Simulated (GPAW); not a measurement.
System: CuO.

Input

```
from ase import Atoms
from ase.dft.bandgap import bandgap
from ase.io import write
from ase.units import Bohr, GPa
from gpaw import GPAW, PW
from gpaw.elf import elf_from_dft_calculation

atoms = Atoms(['Cu', 'O'],
              cell=[[0.0, 2.32725273, 2.32725273],
                    [2.32725273, 0.0, 2.32725273],
                    [2.32725273, 2.32725273, 0.0]],
              scaled_positions=[[0.0, 0.0, 0.0],
                                [0.25, 0.25, 0.25]],
              pbc=True)

calc = GPAW(mode=PW(800),
            xc='PBE',
            kpts={'size': (10, 10, 10), 'gamma': True},
            occupations={'name': 'fermi-dirac', 'width': 0.05},
            nbands=19,
            convergence={'density': 1e-05, 'energy': 1e-05},
            maxiter=150,
            txt='gpaw.txt')
atoms.calc = calc
energy = atoms.get_potential_energy()
forces = atoms.get_forces()
stress = atoms.get_stress()
calc.write('gs.gpw')
write('result.traj', atoms)
print(f'Energy: {energy:.6f} eV')
print('Forces (eV/A):')
print(forces.round(4))
print('Stress (GPa):', (stress / GPa).round(3))
print('Fermi level:', round(calc.get_fermi_level(), 4), 'eV')
print(f'Gap: {bandgap(calc)[0]:.4f} eV, direct: {bandgap(calc, direct=True)[0]:.4f} eV')

# fields on the real-space grid
write('density.cube', atoms, data=calc.get_pseudo_density() * Bohr**3)
write('potential.cube', atoms, data=calc.get_electrostatic_potential())
write('elf.cube', atoms, data=elf_from_dft_calculation(calc).data)
```

Command:

```sh
OMP_NUM_THREADS=1 python run.py
```

Below, planes, directions and counts refer to the conventional cell (a = 4.65 Å, b = 4.65 Å, c = 4.65 Å, α = 90.00°, β = 90.00°, γ = 90.00°).

Space group F-43m; a generated structure, not necessarily the stable one; built by placing these elements on a known structure type; computed pressure about −8 GPa in this cell.

The calculation used Kohn-Sham DFT of a periodic cell, PBE, GPAW PAW data sets (gpaw-data 1.2.1) in GPAW.

What can the converged valence pseudo-density and electron localisation function tell about the bonding?

Cu–O (2.02 Å): ρ is about 0.55 e/Å³ halfway; the ELF peaks at about 0.85 in the valence shell of O, 0.6 Å from its nucleus, and is about 0.20 at the midpoint (no localised pair shows between them).

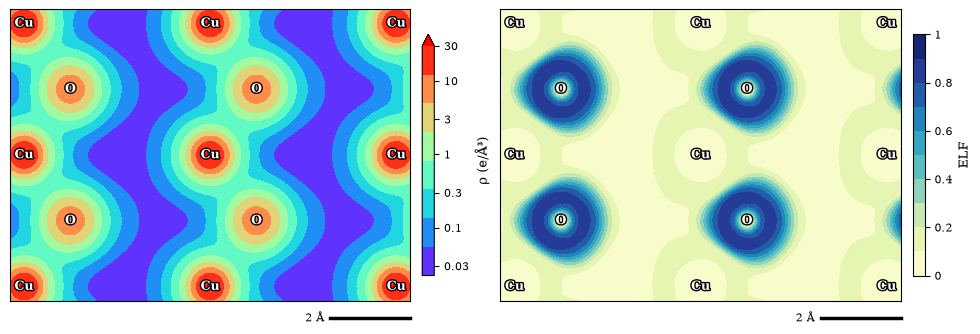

Computed valence pseudo-density and electron localisation function on the (101) plane of the conventional cell, in this order. 

Core electrons are frozen (PAW), and the valence fields are smoothed inside the atomic spheres.

Time and hardware: the PBE single point behind this (2 atoms in its input) needed 31 s (wall time) on one thread of Arm Neoverse V1. The host was shared with other jobs.
